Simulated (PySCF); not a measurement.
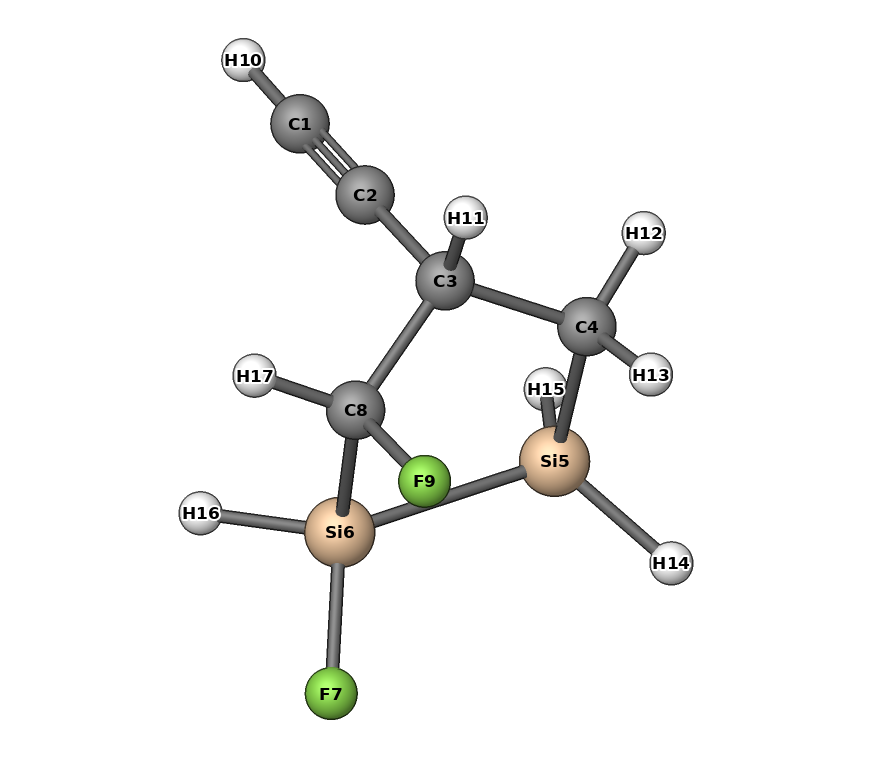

The questions are on ESP-fitted charges. The computed structure is the end point of a GFN2-xTB optimisation. No frequency run is at hand to confirm it as a minimum. Method: PBE0/pcSseg-1, gas phase (PySCF 2.14.0).

Which atom carries the highest charge (most positive or least negative)?

Si6 (0.46 e).

And the lowest?

C1 (−0.43 e).

Give the ESP-fitted charges atom by atom.

```tsv
atom	value (e)
C1	−0.43
C2	−0.02
C3	−0.02
C4	−0.27
Si5	0.20
Si6	0.46
F7	−0.28
C8	0.01
F9	−0.21
H10	0.32
H11	0.12
H12	0.12
H13	0.10
H14	−0.05
H15	−0.07
H16	−0.09
H17	0.10
```

The geometry is semi-empirical. Around Si such bond lengths and angles can be off by a tenth of an ångström or more and by several degrees, and values that hang on the shape move with them.

The PBE0/pcSseg-1 NMR shielding run behind this (17 atoms in its input) took 73 s (wall time) on one thread of Arm Neoverse N1, with a peak memory of 0.92 GiB. The host was shared with other jobs, which can slow a run.
